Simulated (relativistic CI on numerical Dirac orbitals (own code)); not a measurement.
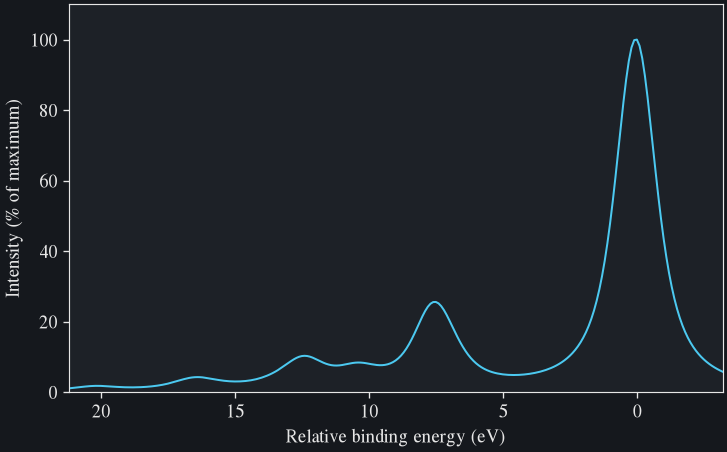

3s photoemission of nominal Ni⁴⁺ (d⁶) with U_dd = 7.4, U_pd = 6.8, 10Dq = 1.75 (ligand 1), V(eg) = 3, V(t2g) = −1.58 eV, final-state hopping scaled by 1. Charge-transfer multiplet model of a cubic metal–ligand cluster, up to 3 ligand holes (L), atomic integrals computed for Dirac–Coulomb–Breit ions and scaled by 0.9, 20 K, Voigt broadening (Lorentzian 1.4 eV, Gaussian 0.8 eV). Energies are counted from the highest peak in the lower part of the range.

Estimate the charge-transfer energy Δ and the make-up of the ground state.

Δ = 0.7 eV, below U_dd, on the charge-transfer side of the Zaanen–Sawatzky–Allen scheme. The ground state is 34 % d⁶, 53 % d⁷L, 13 % d⁸L² and 1 % d⁹L³, with 6.80 d electrons and S = 0.05. The main maxima lie at 0.0 eV (100), 7.5 eV (26), 10.4 eV (8) and 12.4 eV (10), heights in % of the largest.

Known limits: exchange splitting of an s hole is too large without intra-shell correlation.
